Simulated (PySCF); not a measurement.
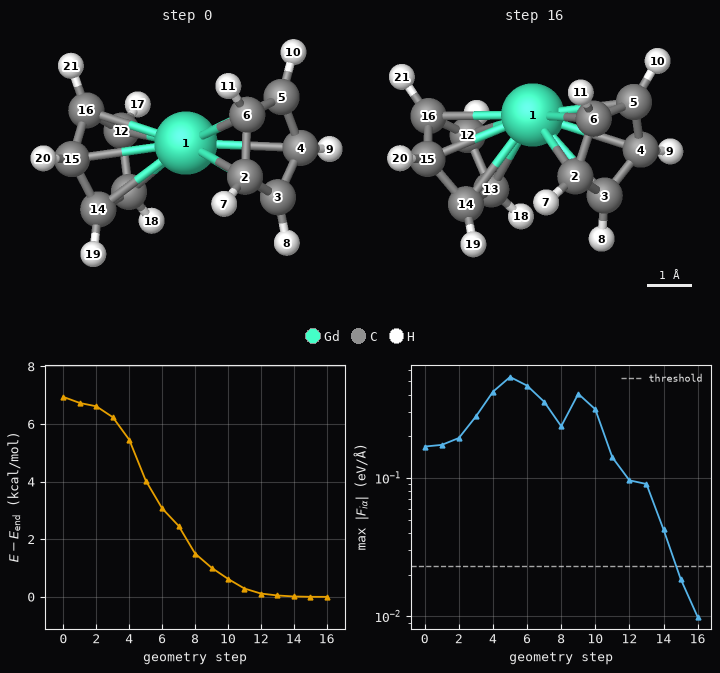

First and last geometry of a relaxation of C$_{10}$H$_{10}$Gd (charge +1), with the history of the run. The picture is a ball-and-stick view, seen at a tilt.

The start is a saddle point found before, displaced along its imaginary mode.

Method: RKS r2SCAN, Gd lcecp-1-SVP with ECP53, C def2-SVP, H def2-SVP; non-relativistic Hamiltonian with scalar-relativistic core potentials; density fitting (PySCF 2.14.0).

Input file:
```
mol = gto.M(atom='''
Gd     0.08385    -0.07085     0.00000
C     -0.10142     1.29693     2.29317
C     -1.25343     0.46001     2.26080
C     -0.81328    -0.89408     2.37612
C      0.61032    -0.89393     2.47978
C      1.05029     0.45991     2.42851
H     -0.10543     2.39185     2.28613
H     -2.29540     0.80065     2.22587
H     -1.45909    -1.77408     2.44052
H      1.24841    -1.77431     2.63344
H      2.08499     0.80079     2.53802
C     -0.10142    -1.12525    -2.44218
C     -1.25335    -0.28858    -2.30684
C     -0.81341     1.06566    -2.25557
C      0.61045     1.06551    -2.35923
C      1.05021    -0.28849    -2.47455
H     -0.10543    -2.21409    -2.56347
H     -2.29552    -0.62252    -2.31157
H     -1.45889     1.95197    -2.21615
H      1.24821     1.95221    -2.40907
H      2.08511    -0.62267    -2.62373''',
    basis={'Gd': 'lcecp-1-SVP', 'C': 'def2-SVP', 'H': 'def2-SVP'},
    ecp={'Gd': 'lcecp-1-SVP'},
    charge=1, spin=0)
mf = dft.RKS(mol, xc='R2SCAN')
mf.grids.atom_grid = (50, 194)  # f atoms: at least (60, 302), unpruned
mf = mf.density_fit()  # Gd AutoAux, C def2-universal-JKFIT, H def2-universal-JKFIT
mf.conv_tol = 1e-08; mf.max_cycle = 55
mf.kernel(dm0)
# quasi-Newton relaxation in Cartesian coordinates to a largest gradient under 0.00045 Eh/bohr, steps kept in the point group
```

Command:
```bash
OMP_NUM_THREADS=4 python run.py
```

Question: What do the curves and the structures tell?

Answer: It converged. Over 16 geometry steps the energy falls by 6.94 kcal/mol. The largest force component goes from 0.17 to 0.0099 eV/Å. H19 moves most after the best rigid fit: 0.95 Å. Largest moves by element: H 0.95 Å, Gd 0.65 Å, C 0.59 Å. Some distances before and after: Gd1–C13 2.675 → 2.614 Å, Gd1–C15 2.671 → 2.632 Å, Gd1–C4 2.670 → 2.636 Å, Gd1–C12 2.667 → 2.647 Å.

| step | E − E(0), kcal/mol | largest force component, eV/Å |
| --- | --- | --- |
| 0 | 0.00 | 0.1686 |
| 1 | -0.21 | 0.1733 |
| 2 | -0.33 | 0.1944 |
| 3 | -0.70 | 0.2783 |
| 4 | -1.49 | 0.4198 |
| 5 | -2.90 | 0.5364 |
| 6 | -3.87 | 0.4643 |
| 7 | -4.48 | 0.3553 |
| 8 | -5.44 | 0.2362 |
| 9 | -5.93 | 0.4053 |
| 10 | -6.32 | 0.3131 |
| 11 | -6.65 | 0.1407 |
| 12 | -6.83 | 0.0960 |
| 13 | -6.89 | 0.0904 |
| 14 | -6.93 | 0.0424 |
| 15 | -6.94 | 0.0187 |
| 16 | -6.94 | 0.0099 |

A run of the PySCF calculation behind this (21 atoms in its input) needed 6.6 min of wall time on 4 threads of Arm Neoverse V2. The host was shared with other jobs.
